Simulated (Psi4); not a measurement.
## Single-point calculation, with input and output: SeF

System: SeF (Selenium monofluoride), multiplicity 2, SMILES F[Se].
Method: SCAN/def2-TZVP, UKS (Psi4 1.11).

The geometry comes from this level: PBE0-D4/def2-TZVP.

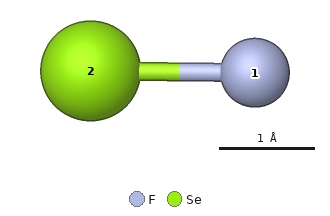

Figure 1. The input geometry (ball-and-stick view, seen on its broad side; atoms are numbered from 1 in the order of the input). Bond lengths as drawn: F–Se 1.74 Å.

Input file (job.py)
```python
import psi4

psi4.set_memory('1600 MB')
psi4.set_num_threads(1)
psi4.set_output_file('run.log', False)

mol = psi4.geometry("""
0 2
F      0.00000000     0.00000000     0.06627270
Se     0.00000000     0.00000000     3.34961514
units bohr
symmetry c1
""")

psi4.set_options({
    'basis': 'def2-TZVP',
    'reference': 'uks',
    'puream': True,
    'scf_type': 'pk',
    'dft_radial_points': 99,
    'dft_spherical_points': 590,
    'maxiter': 100,
})

E = psi4.energy('scan')
print(f'total energy {E:.8f} hartree = {E * 27.211386:.5f} eV')
```

Run as:
```bash
python job.py
```

Output
```
h
    h
    h

    -----------------------------------------------------------------------

   => Loading Basis Set <=

    Name: DEF2-TZVP
    Role: ORBITAL
    Keyword: BASIS

         ---------------------------------------------------------
                                   SCF
                              UKS Reference
                        1 Threads,   1525 MiB Core
         ---------------------------------------------------------

  ==> Geometry <==

    Molecular point group: c1
    Full point group: C_inf_v

    Geometry (in Bohr), charge = 0, multiplicity = 2:

       Center              X                  Y                   Z               Mass
    ------------   -----------------  -----------------  -----------------  -----------------
         F            0.000000000000     0.000000000000    -2.652717047321    18.998403162730
         SE           0.000000000000     0.000000000000     0.630625392679    79.916521800000

  Running in c1 symmetry.

  Rotational constants: A = ************  B =      0.36381  C =      0.36381 [cm^-1]
  Rotational constants: A = ************  B =  10906.63365  C =  10906.63365 [MHz]
  Nuclear repulsion =   93.197711049597373

  Charge       = 0
  Multiplicity = 2
  Electrons    = 43
  Nalpha       = 22
  Nbeta        = 21

  ==> Algorithm <==

  SCF Algorithm Type is PK.
  DIIS enabled.
  MOM disabled.
  Fractional occupation disabled.
  Guess Type is SAD.
  Energy threshold   = 1.00e-06
  Density threshold  = 1.00e-06
  Integral threshold = 1.00e-12

  ==> Primary Basis <==

  Basis Set: DEF2-TZVP
    Blend: DEF2-TZVP
    Number of shells: 27
    Number of basis functions: 79
    Number of Cartesian functions: 91
    Spherical Harmonics?: true
    Max angular momentum: 3

  ==> DFT Potential <==

   => LibXC <=

    Version 7.1.2

   => Composite Functional: SCAN <=

    Deriv               =              1
    GGA                 =           TRUE
    Meta                =           TRUE

    Exchange Hybrid     =          FALSE
    MP2 Hybrid          =          FALSE

   => Exchange Functionals <=

    1.0000   XC_MGGA_X_SCAN

   => Correlation Functionals <=

    1.0000   XC_MGGA_C_SCAN

   => LibXC Density Thresholds  <==

    XC_MGGA_C_SCAN:  1.00E-15
    XC_MGGA_X_SCAN:  1.00E-15

   => Molecular Quadrature <=

    Radial Scheme          =       TREUTLER
    Pruning Scheme         =           NONE
    Nuclear Scheme         =       TREUTLER

    Blocking Scheme        =         OCTREE
    BS radius alpha        =              1
    Pruning alpha          =              1
    Radial Points          =             99
    Spherical Points       =            590
    Total Points           =         110299
    Total Blocks           =            893
    Max Points             =            256
    Max Functions          =             78
    Weights Tolerance      =       1.00E-15

  ==> Integral Setup <==

  Using in-core PK algorithm.
   Calculation information:
      Number of atoms:                   2
      Number of AO shells:              27
      Number of primitives:             59
      Number of atomic orbitals:        91
      Number of basis functions:        79

      Integral cutoff                 1.00e-12
      Number of threads:                 1

  Performing in-core PK
  Using 9988760 doubles for integral storage.
  We computed 68032 shell quartets total.
  Whereas there are 71631 unique shell quartets.

  ==> DiskJK: Disk-Based J/K Matrices <==

    J tasked:                  Yes
    K tasked:                   No
    wK tasked:                  No
    Memory [MiB]:              610
    Schwarz Cutoff:          1E-12

  Cached 100.0% of DFT collocation blocks in 0.522 [GiB].

  Minimum eigenvalue in the overlap matrix is 6.1754946523E-03.
  Reciprocal condition number of the overlap matrix is 1.5454108953E-03.
    Using symmetric orthogonalization.

  ==> Pre-Iterations <==

  SCF Guess: Superposition of Atomic Densities via on-the-fly atomic UHF (no occupation information).

   -------------------------
    Irrep   Nso     Nmo
   -------------------------
     A         79      79
   -------------------------
    Total      79      79
   -------------------------

  ==> Iterations <==

                        Total Energy        Delta E     RMS |[F,P]|

   @UKS iter SAD: -2498.93834122262251   -2.49894e+03   0.00000e+00
   @UKS iter   1: -2500.91636013678863   -1.97802e+00   2.62085e-02 DIIS/ADIIS
   @UKS iter   2: -2500.82861962544121    8.77405e-02   2.97849e-02 DIIS/ADIIS
   @UKS iter   3: -2501.53746077654341   -7.08841e-01   2.43937e-03 DIIS/ADIIS
   @UKS iter   4: -2501.53318939742712    4.27138e-03   2.77101e-03 DIIS/ADIIS
   @UKS iter   5: -2501.54983409325087   -1.66447e-02   1.75997e-04 DIIS/ADIIS
   @UKS iter   6: -2501.54991925558852   -8.51623e-05   2.85817e-05 DIIS
   @UKS iter   7: -2501.54992236435282   -3.10876e-06   1.31026e-05 DIIS
   @UKS iter   8: -2501.54992308341207   -7.19059e-07   4.76033e-06 DIIS
   @UKS iter   9: -2501.54992320130350   -1.17891e-07   1.21240e-06 DIIS
   @UKS iter  10: -2501.54992324889963   -4.75961e-08   1.11878e-06 DIIS
   @UKS iter  11: -2501.54992327924037   -3.03407e-08   1.12332e-06 DIIS
   @UKS iter  12: -2501.54992318768564    9.15547e-08   1.10335e-06 DIIS
   @UKS iter  13: -2501.54992198867103    1.19901e-06   1.66141e-06 DIIS
   @UKS iter  14: -2501.54992200144625   -1.27752e-08   1.51001e-06 DIIS
   @UKS iter  15: -2501.54992182562455    1.75822e-07   2.12501e-06 DIIS
   @UKS iter  16: -2501.54992183367358   -8.04903e-09   1.35569e-06 DIIS
   @UKS iter  17: -2501.54992184148796   -7.81438e-09   1.99678e-07 DIIS
  Energy and wave function converged.

  ==> Post-Iterations <==

   Electrons on quadrature grid:
      Nalpha   =   21.9999999817 ; deviation = -1.826e-08
      Nbeta    =   20.9999999826 ; deviation = -1.740e-08
      Ntotal   =   42.9999999643 ; deviation = -3.566e-08

   @Spin Contamination Metric:   4.472635504E-03
   @S^2 Expected:                7.500000000E-01
   @S^2 Observed:                7.544726355E-01
   @S   Expected:                5.000000000E-01
   @S   Observed:                5.000000000E-01

    Orbital Energies [Eh]
    ---------------------

    Alpha Occupied:

       1A   -453.460151     2A    -57.971950     3A    -51.978918
       4A    -51.976792     5A    -51.970956     6A    -24.514423
       7A     -7.824386     8A     -5.746258     9A     -5.742805
      10A     -5.724870    11A     -2.085424    12A     -2.084579
      13A     -2.070697    14A     -2.068730    15A     -2.064856
      16A     -1.172606    17A     -0.675430    18A     -0.453431
      19A     -0.431711    20A     -0.416101    21A     -0.274484
      22A     -0.231134

    Alpha Virtual:

      23A     -0.111447    24A      0.210875    25A      0.214548
      26A      0.218121    27A      0.226655    28A      0.227647
      29A      0.260320    30A      0.284952    31A      0.309669
      32A      0.388929    33A      0.605973    34A      0.633632
      35A      0.641932    36A      0.949054    37A      1.075644
      38A      1.098593    39A      1.106389    40A      1.114931
      41A      1.142290    42A      1.255733    43A      1.257241
      44A      1.286940    45A      1.288957    46A      1.310393
      47A      1.337874    48A      1.360104    49A      1.382211
      50A      1.392975    51A      1.810313    52A      1.986279
      53A      1.986512    54A      2.351419    55A      2.365315
      56A      2.596367    57A      3.154456    58A      3.166381
      59A      3.441141    60A      3.443890    61A      3.473870
      62A      3.537932    63A      3.554630    64A      3.699805
      65A      4.017500    66A      6.267019    67A      6.962755
      68A      6.963004    69A      6.965655    70A      6.965668
      71A      7.037549    72A      7.048458    73A      7.105348
      74A      8.313028    75A      8.313258    76A      8.527656
      77A      8.540130    78A      8.987527    79A     56.710608

    Beta Occupied:

       1A   -453.458353     2A    -57.972427     3A    -51.977846
       4A    -51.975138     5A    -51.969900     6A    -24.511680
       7A     -7.821721     8A     -5.744861     9A     -5.735852
      10A     -5.723147    11A     -2.080161    12A     -2.078038
      13A     -2.069989    14A     -2.061792    15A     -2.061249
      16A     -1.164896    17A     -0.642486    18A     -0.441800
      19A     -0.411815    20A     -0.408864    21A     -0.219569

    Beta Virtual:

      22A     -0.192549    23A     -0.097688    24A      0.226179
      25A      0.232614    26A      0.234672    27A      0.246677
      28A      0.259099    29A      0.284801    30A      0.293781
      31A      0.332727    32A      0.398185    33A      0.609675
      34A      0.642171    35A      0.643425    36A      0.956210
      37A      1.097964    38A      1.098349    39A      1.133857
      40A      1.142043    41A      1.152080    42A      1.278660
      43A      1.283153    44A      1.327626    45A      1.328163
      46A      1.335641    47A      1.338942    48A      1.384693
      49A      1.393805    50A      1.395374    51A      1.827467
      52A      1.997520    53A      1.997730    54A      2.363907
      55A      2.366252    56A      2.601167    57A      3.170242
      58A      3.176201    59A      3.431597    60A      3.445886
      61A      3.475285    62A      3.542292    63A      3.557944
      64A      3.707052    65A      4.026231    66A      6.276010
      67A      6.977798    68A      6.978218    69A      6.987235
      70A      6.987276    71A      7.049447    72A      7.059197
      73A      7.115514    74A      8.333438    75A      8.336918
      76A      8.539849    77A      8.549725    78A      8.992398
      79A     56.713774

    Final Occupation by Irrep:
              A
    DOCC [    21 ]
    SOCC [     1 ]
    NA   [    22 ]
    NB   [    21 ]

  @UKS Final Energy: -2501.54992184148796

   => Energetics <=

    Nuclear Repulsion Energy =             93.1977110495973733
    One-Electron Energy =               -3667.6989130228571412
    Two-Electron Energy =                1170.7264627071585892
    DFT Exchange-Correlation Energy =     -97.7751825753868786
    Empirical Dispersion Energy =           0.0000000000000000
    VV10 Nonlocal Energy =                  0.0000000000000000
    Total Energy =                      -2501.5499218414879579

  UHF NO Occupations:
  HONO-2 :   20  A 1.9997946
  HONO-1 :   21  A 1.9982294
  HONO-0 :   22  A 1.0000000
  LUNO+0 :   23  A 0.0017706
  LUNO+1 :   24  A 0.0002054
  LUNO+2 :   25  A 0.0001693
  LUNO+3 :   26  A 0.0000609

Computation Completed

Properties will be evaluated at   0.000000,   0.000000,   0.000000 [a0]

Properties computed using the SCF density matrix

 Multipole Moments:

 ------------------------------------------------------------------------------------
     Multipole            Electronic (a.u.)      Nuclear  (a.u.)        Total (a.u.)
 ------------------------------------------------------------------------------------

 L = 1.  Multiply by 2.5417464519 to convert [e a0] to [Debye]
 Dipole X            :         -0.0000000            0.0000000           -0.0000000
 Dipole Y            :          0.0000000            0.0000000            0.0000000
 Dipole Z            :          2.9399330           -2.4331901            0.5067429
 Magnitude           :                                                    0.5067429

 ------------------------------------------------------------------------------------

	total time  =         19 seconds =       0.32 minutes
```

Standard output
```
total energy -2501.54992184 hartree = -68070.64052 eV
```

Summary

```csv
quantity,value
outcome,converged
total energy,−2501.549922 hartree
basis functions,79
⟨S²⟩,0.754
dipole moment,1.29 D
hardware,"1 thread of Intel Xeon @ 2.70GHz, 189 GiB of memory available, shared host"
wall time,20 s
peak memory,0.84 GiB
```
